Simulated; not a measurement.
# The perfect armchair graphene nanoribbon (N = 16, H edges), part 2 of 4

Wanted: the relaxed geometry and the bands of the armchair graphene nanoribbon (N = 16, H edges).

DFT PBE, plane waves, PAW; relaxation of a wire's period (the session's first sound run).

So far. Step 2 (Relaxing the period): The cell's length comes to 4.284 Å with spin left out.

## (3) The perfect wire

This step: DFT PBE, plane waves, PAW; bands of a perfect wire.

At the relaxed period the bands are computed along the axis; those that cross an energy going forward count the channels that a perfect wire would open there.

input.yaml

```yaml
crystal:
  lattice:
    - [27.3, 0.0, 0.0]
    - [0.0, 7.0, 0.0]
    - [0.0, 0.0, 4.2839042212]
  atoms:
    - { symbol: C, position: [0.162290493, 0.5, 0.006822987] }
    - { symbol: C, position: [0.251519008, 0.5, 0.999833617] }
    - { symbol: C, position: [0.341994555, 0.5, 0.999769322] }
    - { symbol: C, position: [0.432282866, 0.5, 0.000412201] }
    - { symbol: C, position: [0.522546229, 0.5, 0.999954118] }
    - { symbol: C, position: [0.612928489, 0.5, 1.353e-06] }
    - { symbol: C, position: [0.703129, 0.5, 0.000720407] }
    - { symbol: C, position: [0.793550327, 0.5, 0.998915539] }
    - { symbol: C, position: [0.162290493, 0.5, 0.326510346] }
    - { symbol: C, position: [0.251519008, 0.5, 0.333499716] }
    - { symbol: C, position: [0.341994555, 0.5, 0.333564011] }
    - { symbol: C, position: [0.432282866, 0.5, 0.332921132] }
    - { symbol: C, position: [0.522546229, 0.5, 0.333379216] }
    - { symbol: C, position: [0.612928489, 0.5, 0.333331981] }
    - { symbol: C, position: [0.703129, 0.5, 0.332612927] }
    - { symbol: C, position: [0.793550327, 0.5, 0.334417795] }
    - { symbol: H, position: [0.872779169, 0.5, 0.386529315] }
    - { symbol: H, position: [0.127220831, 0.5, 0.446804018] }
    - { symbol: C, position: [0.206449673, 0.5, 0.498915539] }
    - { symbol: C, position: [0.296871, 0.5, 0.500720407] }
    - { symbol: C, position: [0.387071511, 0.5, 0.500001353] }
    - { symbol: C, position: [0.477453771, 0.5, 0.499954118] }
    - { symbol: C, position: [0.567717134, 0.5, 0.500412201] }
    - { symbol: C, position: [0.658005445, 0.5, 0.499769322] }
    - { symbol: C, position: [0.748480992, 0.5, 0.499833617] }
    - { symbol: C, position: [0.837709507, 0.5, 0.506822987] }
    - { symbol: C, position: [0.206449673, 0.5, 0.834417795] }
    - { symbol: C, position: [0.296871, 0.5, 0.832612927] }
    - { symbol: C, position: [0.387071511, 0.5, 0.833331981] }
    - { symbol: C, position: [0.477453771, 0.5, 0.833379216] }
    - { symbol: C, position: [0.567717134, 0.5, 0.832921132] }
    - { symbol: C, position: [0.658005445, 0.5, 0.833564011] }
    - { symbol: C, position: [0.748480992, 0.5, 0.833499716] }
    - { symbol: C, position: [0.837709507, 0.5, 0.826510346] }
    - { symbol: H, position: [0.127220831, 0.5, 0.886529315] }
    - { symbol: H, position: [0.872779169, 0.5, 0.946804018] }
kpoints:
  mp_grid: { grid: [1, 1, 19] }
  band_path: { path: ["Γ", Z], npoints: 50 }
scf:
  occupations: { method: fermi_dirac, width: 0.05 }
hamiltonian:
  xc: pbe
output:
  dos: { e_range: [-5, 4] }
  write_potential: true
  write_density: true
  volumetric_format: npy
  elf: true
```

Started as:

```
dft run input.yaml --threads 4 --pin off --max-ram 16384MiB --backend cpu --events-out ev --progress --plain --runs-dir out
```

Numbers of over 12 decimals in the logs are rounded to 6 here.

What it wrote:

```text
[...]
Crystal: 36 atoms, lattice volume = 818.654 Å³
Basis set: ecut = 420 eV, 16019 PW (Γ)
Bands: 102, of which v1, the nominal top of the filled ones, is band 66 counted from 1 (65 counted from 0)
Symmetry: 8 space group operations
[...]
k-points: 10 of 19
[...]
SCF iter   1: F=—  HF=-8093.372199 eV  |F-HF|=—  |Δ(HF+E_count)|=         —  Δρ=2.67e-3  dr2=1.60e-1  ethr=1.77e-3  ⟨swp⟩=9.9  Hψ=6004  notcnv=0  defer=199
[...]
SCF iter   9: F=-8093.339417 eV  HF=-8093.339417 eV  |F-HF|=1.52e-7  |Δ(HF+E_count)|=   6.45e-7  Δρ=2.27e-6  dr2=3.29e-8  ethr=7.58e-11  ⟨swp⟩=26.8  Hψ=7717  notcnv=0
SCF 1 converged in 9 iterations: F = -8093.339417 eV  dr2 = 3.29e-8
[...]
NSCF: frozen V_eff on 51 k-points
WARN: The output density's exchange-correlation potential varies sharply where the density is thin. Do not read a vacuum level from v_tot or v_xc, or from such a field of the output density. On a cell that repeats whose density bears no net charge and no dipole along the vacuum's axis use v_es (v_loc + v_h of the components); under efield.dipole_correction with no amplitude use v_es + v_field, which holds any externa [...]
SCF converged after 9 iterations
Free energy (F): -8093.339417 eV
[...]
Internal energy: -8093.339329 eV  (E = F + TS)
E sigma→0 (E₀):  -8093.339373 eV
Entropy (-TS):   -0.000088 eV (-0.002 meV/atom)
Fermi energy:    -0.084551 eV
[...]
--- Band table (eV; the first three rows and the last of 10) ---
  k-point 0: bands = [... 62 lower, -1.3678, -1.2288, -0.5667, -0.4376, 0.2708, 0.3804, 0.9585, 1.2134, ... 32 higher]
  k-point 1: bands = [... 62 lower, -1.3906, -1.3658, -0.7748, -0.6033, 0.4267, 0.5879, 1.1038, 1.2185, ... 32 higher]
  k-point 2: bands = [... 62 lower, -1.6995, -1.4603, -1.1776, -0.9288, 0.7237, 0.9899, 1.2369, 1.4625, ... 32 higher]
  k-point 9: bands = [... 62 lower, -3.0941, -2.8703, -2.5788, -2.4861, 1.7043, 1.8104, 2.2208, 2.4847, ... 32 higher]
```

It took 79 s on 4 threads of Intel Xeon Platinum 8259CL at 2.50GHz (Skylake/Cascade Lake), shared host; peak memory 3.4 GiB.

This step gave:

* band gap: 0.7084 eV

The electronic bands at the labelled points (eV, zero at the Fermi level):

```tsv
point	band 63	band 64	band 65	band 66	band 67	band 68	band 69	band 70
Γ	-1.28	-1.14	-0.48	-0.35	0.36	0.46	1.04	1.30
Z	-2.90	-2.90	-2.45	-2.45	1.84	1.84	2.43	2.43
```

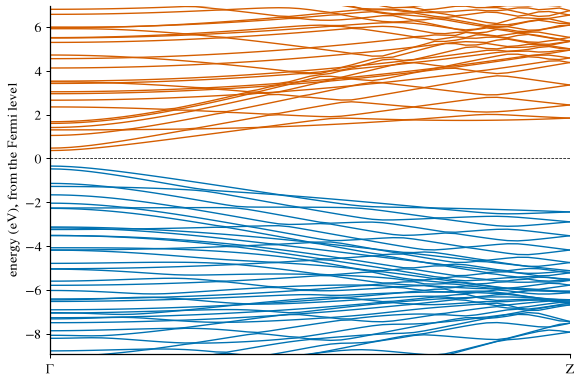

Electronic bands along the path; lines of filled and empty bands in two colours.

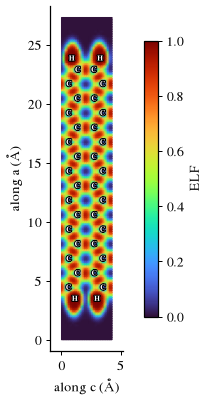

ELF in the ca plane at fractional y = 0.500, with atoms of C and H within 0.2 Å of it. It is the smooth field of the valence electrons, not physical close to the nuclei. The map starts off the cell's origin, so that atoms lie inside it.

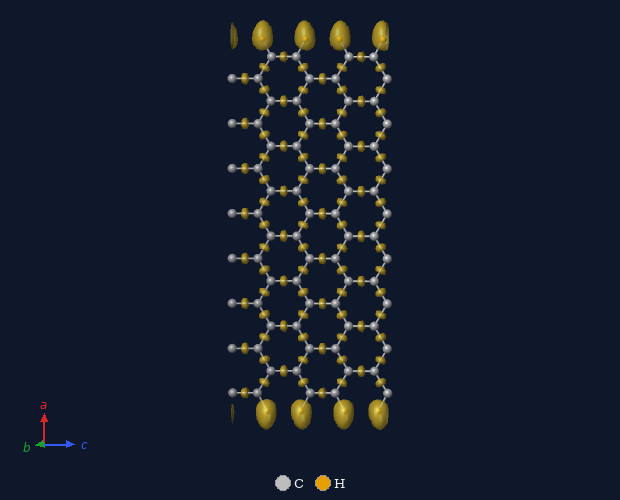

Surface of ELF = 0.85. 1×1×2 cells are drawn.

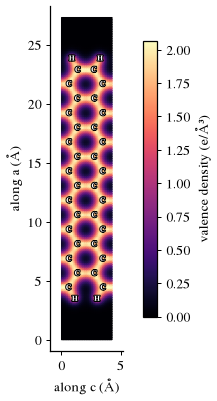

Valence density in the ca plane at fractional y = 0.500, with atoms of C and H within 0.2 Å of it. It is the smooth field of the valence electrons, not physical close to the nuclei. The map starts off the cell's origin, so that atoms lie inside it.

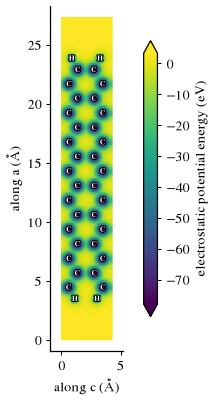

Electrostatic potential energy in the ca plane at fractional y = 0.500, with atoms of C and H within 0.2 Å of it. With pseudopotentials it is smooth inside the atoms' cores, unlike the true potential. The map starts off the cell's origin, so that atoms lie inside it.

The gap is 0.708 eV, with spin left out.

The path shows a direct gap of 0.71 eV (valence top at Γ, conduction bottom at Γ).

## (4) Levels at the same atoms, k-mesh 1×1×15

This step: DFT LDA, plane waves, PAW; bands of a perfect wire at the PBE geometry.

The atoms stay at the PBE geometry and the functional changes. At fixed atoms LDA and the gradient-corrected functionals usually give like bands; this run checks that. Against the first PBE run of this kind, the mesh along the wire has 15 points against 19.

Changes to input.yaml since step 3:

```diff
@@ -43,3 +43,3 @@
 kpoints:
-  mp_grid: { grid: [1, 1, 19] }
+  mp_grid: { grid: [1, 1, 15] }
   band_path: { path: ["Γ", Z], npoints: 50 }
@@ -48,8 +48,2 @@
 hamiltonian:
-  xc: pbe
-output:
-  dos: { e_range: [-5, 4] }
-  write_potential: true
-  write_density: true
-  volumetric_format: npy
-  elf: true
+  xc: lda
```

What it wrote:

```text
[...]
Crystal: 36 atoms, lattice volume = 818.654 Å³
Basis set: ecut = 420 eV, 16019 PW (Γ)
Bands: 102, of which v1, the nominal top of the filled ones, is band 66 counted from 1 (65 counted from 0)
Symmetry: 8 space group operations
[...]
k-points: 8 of 15
[...]
SCF iter   1: F=—  HF=-7836.102787 eV  |F-HF|=—  |Δ(HF+E_count)|=         —  Δρ=4.63e-3  dr2=2.08e-1  ethr=1.77e-3  ⟨swp⟩=10.2  Hψ=4869  notcnv=0  defer=152
[...]
SCF iter   9: F=-7836.070923 eV  HF=-7836.070923 eV  |F-HF|=1.44e-8  |Δ(HF+E_count)|=   2.37e-7  Δρ=2.14e-6  dr2=5.47e-8  ethr=7.58e-11  ⟨swp⟩=26.6  Hψ=6264  notcnv=0
SCF 1 converged in 9 iterations: F = -7836.070923 eV  dr2 = 5.47e-8
[...]
SCF converged after 9 iterations
Free energy (F): -7836.070923 eV
[...]
Internal energy: -7836.070818 eV  (E = F + TS)
E sigma→0 (E₀):  -7836.070871 eV
Entropy (-TS):   -0.000105 eV (-0.003 meV/atom)
Fermi energy:    -0.347735 eV
[...]
--- Band table (eV; the first three rows and the last of 8) ---
  k-point 0: bands = [... 62 lower, -1.6312, -1.4866, -0.8266, -0.7005, 0.0070, 0.1134, 0.6831, 0.9455, ... 32 higher]
  k-point 1: bands = [... 62 lower, -1.7007, -1.6669, -1.1347, -0.9437, 0.2331, 0.4196, 0.9098, 0.9514, ... 32 higher]
  k-point 2: bands = [... 62 lower, -2.1802, -1.7818, -1.6693, -1.3816, 0.6232, 0.9516, 0.9815, 1.4276, ... 32 higher]
  k-point 7: bands = [... 62 lower, -3.3849, -3.1010, -2.8482, -2.7304, 1.3830, 1.5178, 1.8823, 2.2162, ... 32 higher]
```

It took 59 s on 4 threads; peak memory 3.1 GiB; 3.9 min of CPU time.

This step gave:

```
energy at zero smearing : -7836.0709 eV
band gap                : 0.7075 eV
```

Electronic bands along the path, in eV, zero at the Fermi level:

```tsv
point	band 63	band 64	band 65	band 66	band 67	band 68	band 69	band 70
Γ	-1.28	-1.14	-0.48	-0.35	0.35	0.46	1.03	1.29
Z	-2.90	-2.90	-2.44	-2.44	1.79	1.79	2.39	2.39
```

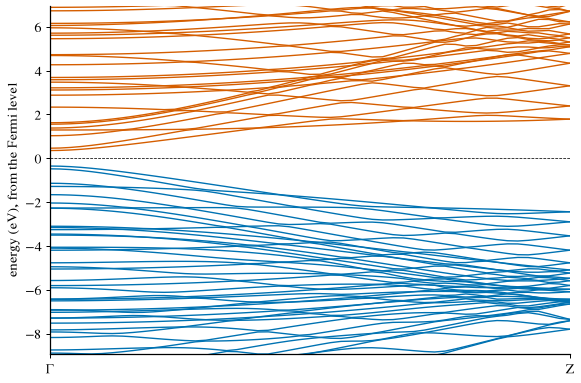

Electronic bands along the path; lines of filled and empty bands in two colours.

The gap is 0.707 eV, against 0.708 eV under PBE at the relaxed period.

## (5) Levels at the same atoms, k-mesh 1×1×15 (run 2)

This step: DFT PBEsol, plane waves, PAW; bands of a perfect wire at the PBE geometry.

The atoms stay at the PBE geometry and the functional changes. At fixed atoms LDA and the gradient-corrected functionals usually give like bands; this run checks that. Against the first PBE run of this kind, the mesh along the wire has 15 points against 19.

Changes to input.yaml since step 4:

```diff
@@ -48,2 +48,2 @@
 hamiltonian:
-  xc: lda
+  xc: pbesol
```

What it wrote:

```text
[...]
Crystal: 36 atoms, lattice volume = 818.654 Å³
Basis set: ecut = 420 eV, 16019 PW (Γ)
Bands: 102, of which v1, the nominal top of the filled ones, is band 66 counted from 1 (65 counted from 0)
Symmetry: 8 space group operations
[...]
k-points: 8 of 15
[...]
--- Band table (eV; the first three rows and the last of 8) ---
  k-point 0: bands = [... 62 lower, -1.4284, -1.2868, -0.6240, -0.4953, 0.2138, 0.3224, 0.8968, 1.1573, ... 32 higher]
  k-point 1: bands = [... 62 lower, -1.5008, -1.4647, -0.9326, -0.7404, 0.4423, 0.6297, 1.1239, 1.1644, ... 32 higher]
  k-point 2: bands = [... 62 lower, -1.9805, -1.5812, -1.4682, -1.1803, 0.8364, 1.1645, 1.1978, 1.6436, ... 32 higher]
  k-point 7: bands = [... 62 lower, -3.1875, -2.9043, -2.6517, -2.5343, 1.6149, 1.7493, 2.1154, 2.4497, ... 32 higher]
[key lines of the parts left out:]
SCF converged after 9 iterations
Free energy (F): -7956.000966 eV
Fermi energy:    -0.141739 eV
```

Elapsed: 64 s, on 4 threads; peak memory 3.1 GiB; 4.2 min of CPU time.

Electronic bands along the path, in eV, zero at the Fermi level:

```tsv
point	band 63	band 64	band 65	band 66	band 67	band 68	band 69	band 70
Γ	-1.29	-1.15	-0.48	-0.35	0.36	0.46	1.04	1.30
Z	-2.91	-2.91	-2.45	-2.45	1.81	1.81	2.42	2.42
```

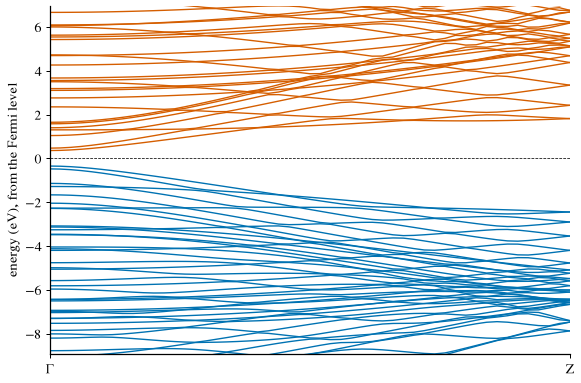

Electronic bands along the path; lines of filled and empty bands in two colours.

The gap is 0.709 eV, against 0.708 eV under PBE at the relaxed period.

## (6) Levels at the same atoms, cutoff 500 eV, k-mesh 1×1×15

This step: DFT r2SCAN, plane waves, PAW; bands of a perfect wire at the PBE geometry.

The atoms stay at the PBE geometry and the functional changes. r2SCAN also reads the kinetic-energy density; it often gives larger moments and wider gaps than PBE, at a higher cost. Against the first PBE run of this kind, the cutoff is 500 eV against 420 and the mesh along the wire has 15 points against 19.

Changes to input.yaml since step 5:

```diff
@@ -48,2 +48,2 @@
 hamiltonian:
-  xc: pbesol
+  xc: r2scan
```

What it wrote:

```text
[...]
Crystal: 36 atoms, lattice volume = 818.654 Å³
Basis set: ecut = 500 eV, 20729 PW (Γ), exchange–correlation on 800×216×128 points (64 copies of the dense FFT grid, shifted against one another)
Bands: 102, of which v1, the nominal top of the filled ones, is band 66 counted from 1 (65 counted from 0)
Symmetry: 8 space group operations
[...]
k-points: 8 of 15
[...]
--- Band table (eV; the first three rows and the last of 8) ---
  k-point 0: bands = [... 62 lower, -1.4729, -1.3265, -0.6214, -0.4820, 0.2726, 0.3925, 1.0110, 1.2788, ... 32 higher]
  k-point 1: bands = [... 62 lower, -1.5513, -1.5125, -0.9476, -0.7440, 0.5186, 0.7188, 1.2512, 1.2887, ... 32 higher]
  k-point 2: bands = [... 62 lower, -2.0563, -1.6385, -1.5143, -1.2120, 0.9427, 1.2897, 1.3303, 1.8032, ... 32 higher]
  k-point 7: bands = [... 62 lower, -3.3364, -3.0414, -2.7758, -2.6542, 1.8016, 1.9433, 2.3286, 2.6832, ... 32 higher]
[key lines of the parts left out:]
SCF converged after 9 iterations
Free energy (F): -8116.163925 eV
Fermi energy:    -0.105466 eV
```

The job ended after 2.4 min (4 threads; peak memory 4.9 GiB).

The gap is 0.755 eV, against 0.708 eV under PBE at the relaxed period.

## (7) The series together

Times are for 4 threads of Intel Xeon Platinum 8259CL at 2.50GHz (Skylake/Cascade Lake), shared host. The runs compared:

```tsv
no.	level	band gap (eV)	time	memory (GiB)
1	LDA	0.7075	59 s	3.1
2	PBEsol	0.7091	64 s	3.1
3	r2SCAN	0.7545	2.4 min	4.9
```

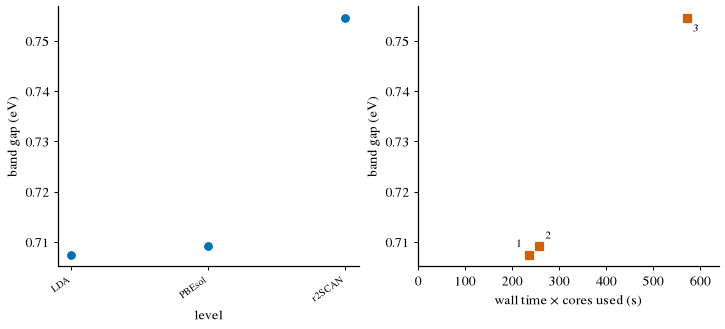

The series as plots; the last panel sets the first result against cost, with the runs numbered as in the table.

[end of part 2 of 4]

[Logs are printed without paths, hosts, clocks, repeated set-up lines and the standing remarks that a program may print on its own settings, such as how far it seeks lower states.]

[Hosts, paths, dates, database ids (printed as entryN), source tags and the programs' standing remarks are cut or masked in the printed files.]
